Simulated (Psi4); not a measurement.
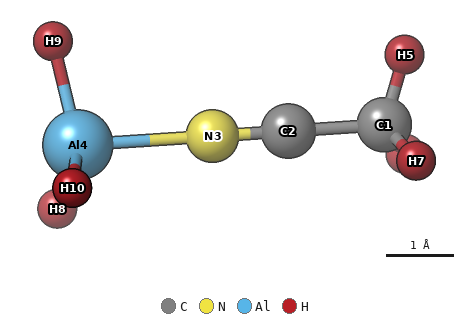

Fig. 1: The structure (ball-and-stick view, seen at a tilt; atoms are numbered from 1 in the order of the input). Sticks mark near contacts. Bond lengths as drawn: Al–H 1.60 Å, Al–N 2.02 Å, C–C 1.44 Å, C–H 1.09 Å and C–N 1.14 Å.

## Run report: C$_{2}$H$_{6}$AlN, single-point calculation

- system: C$_{2}$H$_{6}$AlN, SMILES CC#[N+][AlH3-]
- method: TPSSh/def2-SVPD, RKS (Psi4 1.11)

The geometry comes from this level: PBE0-D4/def2-TZVP.

## Input file (run.py)
```python
import psi4

psi4.set_memory(1600000000)
psi4.set_num_threads(1)
psi4.core.set_output_file('c2h6aln.out', False)

molecule = psi4.geometry("""
C     -0.999500     1.544300    -1.216600
C     -0.344500     0.533500    -0.424400
N      0.175300    -0.267700     0.204000
Al     1.099600    -1.682300     1.317900
H     -1.498900     2.258500    -0.560000
H     -1.738400     1.077100    -1.869700
H     -0.261100     2.069000    -1.825000
H      0.538100    -2.991100     0.588600
H      0.491000    -1.317100     2.752000
H      2.621300    -1.275300     1.036200
symmetry c1
""")

psi4.set_options({
    'basis': 'def2-SVPD',
    'scf_type': 'df',
    'orbital_optimizer_package': 'ooo',
})

energy_value = psi4.energy('tpssh')
print('E =', round(energy_value, 9))
```

Command:
```bash
python run.py
```

## Output
```
=> Loading Basis Set <=

    Name: DEF2-SVPD
    Role: ORBITAL
    Keyword: BASIS

         ---------------------------------------------------------
                                   SCF
                              RKS Reference
                        1 Threads,   1525 MiB Core
         ---------------------------------------------------------

  ==> Geometry <==

    Molecular point group: c1
    Full point group: C1

    Geometry (in Angstrom), charge = 0, multiplicity = 1:

       Center              X                  Y                   Z               Mass
    ------------   -----------------  -----------------  -----------------  -----------------
         C           -1.226847216157     1.887617310527    -1.481927854805    12.000000000000
         C           -0.571847216157     0.876817310527    -0.689727854805    12.000000000000
         N           -0.052047216157     0.075617310527    -0.061327854805    14.003074004430
         AL           0.872252783843    -1.338982689473     1.052572145195    26.981538530000
         H           -1.726247216157     2.601817310527    -0.825327854805     1.007825032230
         H           -1.965747216157     1.420417310527    -2.135027854805     1.007825032230
         H           -0.488447216157     2.412317310527    -2.090327854805     1.007825032230
         H            0.310752783843    -2.647782689473     0.323272145195     1.007825032230
         H            0.263652783843    -0.973782689473     2.486672145195     1.007825032230
         H            2.393952783843    -0.931982689473     0.770872145195     1.007825032230

  Running in c1 symmetry.

  Rotational constants: A =      1.57019  B =      0.06664  C =      0.06664 [cm^-1]
  Rotational constants: A =  47073.08934  B =   1997.95666  C =   1997.95173 [MHz]
  Nuclear repulsion =  131.584283528494694

  Charge       = 0
  Multiplicity = 1
  Electrons    = 38
  Nalpha       = 19
  Nbeta        = 19

  ==> Algorithm <==

  SCF Algorithm Type is DF.
  DIIS enabled.
  MOM disabled.
  Fractional occupation disabled.
  Guess Type is SAD.
  Energy threshold   = 1.00e-06
  Density threshold  = 1.00e-06
  Integral threshold = 1.00e-12

  ==> Primary Basis <==

  Basis Set: DEF2-SVPD
    Blend: DEF2-SVPD
    Number of shells: 58
    Number of basis functions: 132
    Number of Cartesian functions: 140
    Spherical Harmonics?: true
    Max angular momentum: 2

  ==> DFT Potential <==

   => LibXC <=

    Version 7.1.2

   => Composite Functional: TPSSH <=

    TPSSh Hyb-GGA Exchange-Correlation Functional

    Deriv               =              1
    GGA                 =           TRUE
    Meta                =           TRUE

    Exchange Hybrid     =           TRUE
    MP2 Hybrid          =          FALSE

   => Exchange Functionals <=

    0.9000   Tao, Perdew, Staroverov & Scuseria

   => Exact (HF) Exchange <=

    0.1000               HF

   => Correlation Functionals <=

    1.0000   Tao, Perdew, Staroverov & Scuseria

   => LibXC Density Thresholds  <==

    XC_HYB_MGGA_XC_TPSSH:  1.00E-15

   => Molecular Quadrature <=

    Radial Scheme          =       TREUTLER
    Pruning Scheme         =           NONE
    Nuclear Scheme         =       TREUTLER

    Blocking Scheme        =         OCTREE
    BS radius alpha        =              1
    Pruning alpha          =              1
    Radial Points          =             75
    Spherical Points       =            302
    Total Points           =         217705
    Total Blocks           =           1689
    Max Points             =            256
    Max Functions          =            130
    Weights Tolerance      =       1.00E-15

   => Loading Basis Set <=

    Name: (DEF2-SVPD AUX)
    Role: JKFIT
    Keyword: DF_BASIS_SCF

  ==> Integral Setup <==

  DFHelper Memory: AOs need 0.063 GiB; user supplied 0.063 GiB.
  SCF_SUBTYPE=INCORE selected. In-core MEM_DF algorithm will be used.
  Using in-core AOs.

  ==> MemDFJK: Density-Fitted J/K Matrices <==

    J tasked:                   Yes
    K tasked:                   Yes
    wK tasked:                   No
    Memory [MiB]:                64
    Algorithm:                 Core
    Schwarz Cutoff:           1E-12
    Mask sparsity (%):       3.3173
    Fitting Condition:        1E-10

   => Auxiliary Basis Set <=

  Basis Set: (DEF2-SVPD AUX)
    Blend: DEF2-UNIVERSAL-JKFIT
    Number of shells: 149
    Number of basis functions: 463
    Number of Cartesian functions: 546
    Spherical Harmonics?: true
    Max angular momentum: 4

  Cached 50.0% of DFT collocation blocks in 0.863 [GiB].

  Minimum eigenvalue in the overlap matrix is 1.5870750049E-04.
  Reciprocal condition number of the overlap matrix is 1.8557871911E-05.
    Using symmetric orthogonalization.

  ==> Pre-Iterations <==

  SCF Guess: Superposition of Atomic Densities via on-the-fly atomic UHF (no occupation information).

   -------------------------
    Irrep   Nso     Nmo
   -------------------------
     A        132     132
   -------------------------
    Total     132     132
   -------------------------

  ==> Iterations <==

                           Total Energy        Delta E     RMS |[F,P]|

   @DF-RKS iter SAD:  -376.05771822734681   -3.76058e+02   0.00000e+00
   @DF-RKS iter   1:  -376.61117803409593   -3.76611e+02   5.13033e-03 ADIIS+DIIS
   @DF-RKS iter   2:  -376.61117803409593    0.00000e+00   7.57286e-03 EDIIS+DIIS
   @DF-RKS iter   3:  -376.76694726950672   -1.55769e-01   3.09805e-03 EDIIS+DIIS
   @DF-RKS iter   4:  -376.84498218135320   -7.80349e-02   3.15849e-04 ADIIS+DIIS
   @DF-RKS iter   5:  -376.84594252976768   -9.60348e-04   8.46902e-05 ADIIS+DIIS
   @DF-RKS iter   6:  -376.84601684147771   -7.43117e-05   1.76000e-05 DIIS
   @DF-RKS iter   7:  -376.84601920023465   -2.35876e-06   8.80621e-06 DIIS
   @DF-RKS iter   8:  -376.84601975293464   -5.52700e-07   6.12899e-06 DIIS
   @DF-RKS iter   9:  -376.84602003578431   -2.82850e-07   8.27694e-07 Converged
  Energy and wave function converged.

  ==> Post-Iterations <==

   Electrons on quadrature grid:
      Ntotal   =   38.0000077952 ; deviation = 7.795e-06

    Orbital Energies [Eh]
    ---------------------

    Doubly Occupied:

       1A    -55.853941     2A    -14.332534     3A    -10.239160
       4A    -10.222628     5A     -4.022853     6A     -2.573763
       7A     -2.567005     8A     -2.567003     9A     -0.952715
      10A     -0.804264    11A     -0.554011    12A     -0.496497
      13A     -0.496478    14A     -0.492843    15A     -0.390946
      16A     -0.390942    17A     -0.325746    18A     -0.243321
      19A     -0.243312

    Virtual:

      20A     -0.049211    21A     -0.049204    22A     -0.019661
      23A      0.029119    24A      0.038652    25A      0.067064
      26A      0.067101    27A      0.069051    28A      0.076362
      29A      0.076422    30A      0.101487    31A      0.101488
      32A      0.108262    33A      0.117340    34A      0.117372
      35A      0.156509    36A      0.156513    37A      0.167986
      38A      0.183015    39A      0.211339    40A      0.216399
      41A      0.216501    42A      0.229849    43A      0.229915
      44A      0.234724    45A      0.270542    46A      0.270740
      47A      0.293084    48A      0.295454    49A      0.302239
      50A      0.302316    51A      0.302394    52A      0.308757
      53A      0.311989    54A      0.312030    55A      0.347596
      56A      0.360494    57A      0.360681    58A      0.374086
      59A      0.379009    60A      0.415472    61A      0.415575
      62A      0.426992    63A      0.441244    64A      0.441284
      65A      0.476416    66A      0.476541    67A      0.502703
      68A      0.502964    69A      0.519693    70A      0.536412
      71A      0.603335    72A      0.603419    73A      0.654157
      74A      0.666468    75A      0.666540    76A      0.705989
      77A      0.706002    78A      0.736829    79A      0.794890
      80A      0.795499    81A      0.850794    82A      0.863623
      83A      0.863858    84A      0.901098    85A      0.920389
      86A      0.920560    87A      0.975404    88A      0.995889
      89A      1.042296    90A      1.078261    91A      1.078637
      92A      1.146866    93A      1.147725    94A      1.272756
      95A      1.286460    96A      1.286617    97A      1.383789
      98A      1.493291    99A      1.493373   100A      1.550573
     101A      1.605441   102A      1.679823   103A      1.700147
     104A      1.700278   105A      1.728889   106A      1.738468
     107A      1.738544   108A      1.854645   109A      1.854813
     110A      1.898009   111A      1.898197   112A      1.901586
     113A      1.929960   114A      1.930049   115A      2.034752
     116A      2.054195   117A      2.111283   118A      2.111644
     119A      2.233597   120A      2.303415   121A      2.303445
     122A      2.420444   123A      2.420828   124A      2.465676
     125A      2.465807   126A      2.691931   127A      2.960790
     128A      2.960801   129A      3.069445   130A      3.069508
     131A      3.074865   132A      3.646046

    Final Occupation by Irrep:
              A
    DOCC [    19 ]
    NA   [    19 ]
    NB   [    19 ]

  @DF-RKS Final Energy:  -376.84602003578698

   => Energetics <=

    Nuclear Repulsion Energy =            131.5842835284946943
    One-Electron Energy =                -777.4712728515592062
    Two-Electron Energy =                 303.9118971171818089
    DFT Exchange-Correlation Energy =     -34.8709278299042253
    Empirical Dispersion Energy =           0.0000000000000000
    VV10 Nonlocal Energy =                  0.0000000000000000
    Total Energy =                       -376.8460200357869780

Computation Completed

Properties will be evaluated at   0.000000,   0.000000,   0.000000 [a0]

Properties computed using the SCF density matrix

 Multipole Moments:

 ------------------------------------------------------------------------------------
     Multipole            Electronic (a.u.)      Nuclear  (a.u.)        Total (a.u.)
 ------------------------------------------------------------------------------------

 L = 1.  Multiply by 2.5417464519 to convert [e a0] to [Debye]
 Dipole X            :          0.4636283           -1.9450842           -1.4814558
 Dipole Y            :         -0.7286996            3.0049627            2.2762632
 Dipole Z            :          0.5655837           -2.3539534           -1.7883696
 Magnitude           :                                                    3.2518228

 ------------------------------------------------------------------------------------

	total time  =         18 seconds =       0.30 minutes
```

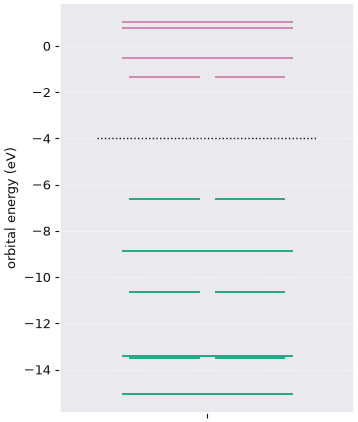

Fig. 2: Orbital energies near the frontier; the dotted line parts filled from empty levels, and levels within 0.02 eV of each other stand side by side. Highest filled −6.62 eV, lowest empty −1.34 eV, 5.28 eV apart.

## Key numbers

```tsv
quantity	value
outcome	converged
total energy	−376.846020 hartree
basis functions	132
HOMO	−6.62 eV
LUMO	−1.34 eV
dipole moment	8.27 D
hardware	1 thread of Intel Xeon (Granite Rapids), 16 GiB of memory available, shared host
wall time	20 s
peak memory	1.1 GiB
```
